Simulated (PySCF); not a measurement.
# MnClO3 (MnO3Cl): levels of theory compared

Wanted: a comparison of 6 runs (BLYP/6-31G*, CAM-B3LYP/6-31G*, M06-L/6-31G*, PBE0/6-31G*, revPBE/6-31G*, CCSD(T)/6-31G*) of MnClO3 (MnO3Cl). 

The results are computed with PySCF 2.14.0.

2 further runs of the same task are left out: 1 that didn't finish, 1 set aside as unsound or not needed.

## (1) The structure to begin with

MnClO3 has 5 atoms, charge 0, and is taken as a singlet. SMILES: `[O]=[Mn](=[O])(=[O])[Cl]`. One bond was lengthened or shortened from a relaxed shape.

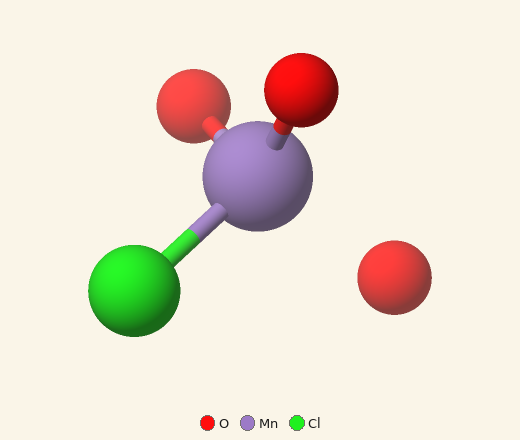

Viewed from a chosen angle; oxygen red, manganese light purple, chlorine green.

## (2) The energy at BLYP/6-31G(d) (spherical functions) (run 1)

The input, start.xyz:

```xyz
5

O     -0.684874    -0.434057     1.778640
Mn    -0.001200    -0.120450     0.017760
O      1.384870    -0.601200    -0.113180
O     -0.874320    -0.711900    -1.010350
Cl     0.017750     1.795220    -0.266480
```

The input, job.py:

```python
from pyscf import gto, dft

mol = gto.M(
    atom='start.xyz',
    max_memory=1860,
    charge=0,
    basis='6-31g*',
    verbose=3,
)

mf = dft.RKS(mol, xc='blyp')
mf.conv_tol = 1e-10
mf.grids.level = 5
mf.kernel()
if not mf.converged:
    mf = mf.newton().run(mf.mo_coeff, mf.mo_occ)

energy = mf.e_tot
print(f'total energy: {energy:.8f} hartree')
```

On the command line:

```
OMP_NUM_THREADS=1 python job.py
```

Log:

```text
SCF not converged.
SCF energy = -1836.73776058061
converged SCF energy = -1836.73915402257
total energy: -1836.73915402 hartree
```

Run time: 1.8 min. Hardware: 1 thread of AMD EPYC (Zen 3), shared host; peak memory 0.56 GiB.

## (3) The energy at CAM-B3LYP/6-31G(d) (spherical functions) (run 2)

start.xyz is that of step 2.

The input, input.py:

```python
from pyscf import gto, dft

mol = gto.M(
    atom='start.xyz',
    spin=0,
    max_memory=1860,
    basis='6-31g*',
    verbose=3,
)

mf = dft.RKS(mol)
mf.xc = 'cam-b3lyp'
mf.grids.level = 5
mf.conv_tol = 1e-10
mf.kernel()
if not mf.converged:
    mf = mf.newton().run(mf.mo_coeff, mf.mo_occ)

e_tot = mf.e_tot
print(f'total energy: {e_tot:.8f} hartree')
```

On the command line:

```
OMP_NUM_THREADS=1 python input.py
```

Log:

```text
converged SCF energy = -1836.55380918254
total energy: -1836.55380918 hartree
```

It took 2.4 min on 1 thread of AMD EPYC (Zen 3), shared host; peak memory 0.49 GiB.

Runs 3 to 5 aren't shown in full; the table further down has their settings and results.

## (4) The energy at CCSD(T)/6-31G(d) (spherical functions) (run 6)

The input, calc.py:

```python
from pyscf import gto, scf, cc

mol = gto.M(
    atom='''
O   -0.684874  -0.434057   1.778640
Mn  -0.001200  -0.120450   0.017760
O    1.384870  -0.601200  -0.113180
O   -0.874320  -0.711900  -1.010350
Cl   0.017750   1.795220  -0.266480
''',
    verbose=3,
    basis='6-31g*',
    max_memory=1860,
)

myscf = scf.RHF(mol)
myscf.conv_tol = 1e-10
myscf.kernel()
if not myscf.converged:
    myscf = myscf.newton().run(myscf.mo_coeff, myscf.mo_occ)

mycc = cc.CCSD(myscf, frozen=13)
mycc.kernel()
e_t = mycc.ccsd_t()
energy = mycc.e_tot + e_t
print(f'total energy: {energy:.8f} hartree')
```

On the command line:

```
OMP_NUM_THREADS=1 python calc.py
```

Log:

```text
SCF not converged.
SCF energy = -1833.1139648953
converged SCF energy = -1833.11396490608
E(CCSD) = -1834.462912293852  E_corr = -1.348947387768862
CCSD(T) correction = -0.141549916645335
total energy: -1834.60446221 hartree
```

It took 2.1 min on 1 thread of AMD EPYC (Zen 3), shared host; peak memory 0.58 GiB.

## (5) Overview of the runs

| run | level | integration grid | frozen core orbitals | energy (Eh) | dipole moment (D) of the reference | HOMO energy (eV) | LUMO energy (eV) | wall time |
| --- | --- | --- | --- | --- | --- | --- | --- | --- |
| 1 | BLYP/6-31G* (spherical functions) | 5 | – | -1836.739154 | 1.76 | -7.02 | -5.94 | 1.8 min |
| 2 | CAM-B3LYP/6-31G* (spherical functions) | 5 | – | -1836.553809 | 1.79 | -10.24 | -4.72 | 2.4 min |
| 3 | M06-L/6-31G* (spherical functions) | 5 | – | -1836.597116 | 1.81 | -7.59 | -6.37 | 2.1 min |
| 4 | PBE0/6-31G* (spherical functions) | 5 | – | -1835.965153 | 1.85 | -8.94 | -5.75 | 60 s |
| 5 | revPBE/6-31G* (spherical functions) | 5 | – | -1836.455834 | 1.74 | -7.10 | -6.02 | 67 s |
| 6 | CCSD(T)/6-31G* (spherical functions) | – | 13 | -1834.604462 | 1.71 | -11.80 | -3.21 | 2.1 min |

## (6) Outcome

```
                                           quantity           value
                                run 6: total energy  -1834.60446 Eh
        run 6: dipole moment (Hartree–Fock density)          1.71 D
         run 6: HOMO energy (Hartree–Fock orbitals)       -11.80 eV
         run 6: LUMO energy (Hartree–Fock orbitals)        -3.21 eV
       run 6: HOMO–LUMO gap (Hartree–Fock orbitals)         8.59 eV
run 6: correlation energy (13 core orbitals frozen)     -1490.5 mEh
                              run 6: (T) correction     -141.55 mEh
                               run 6: T1 diagnostic           0.040
```

In words: Over runs 1, 2, 3, 4, 5 the dipole moment (its size) runs from 1.74 D (revPBE/6-31G*) to 1.85 D (PBE0/6-31G*). Over runs 1, 2, 3, 4, 5 the HOMO–LUMO gap runs from 1.08 eV (BLYP/6-31G*) to 5.52 eV (CAM-B3LYP/6-31G*). Totals of different functionals can't be ranked against each other. In run 6 the T1 diagnostic is large, so a single reference may not serve. All runs together took 11 min, the longest 2.4 min.
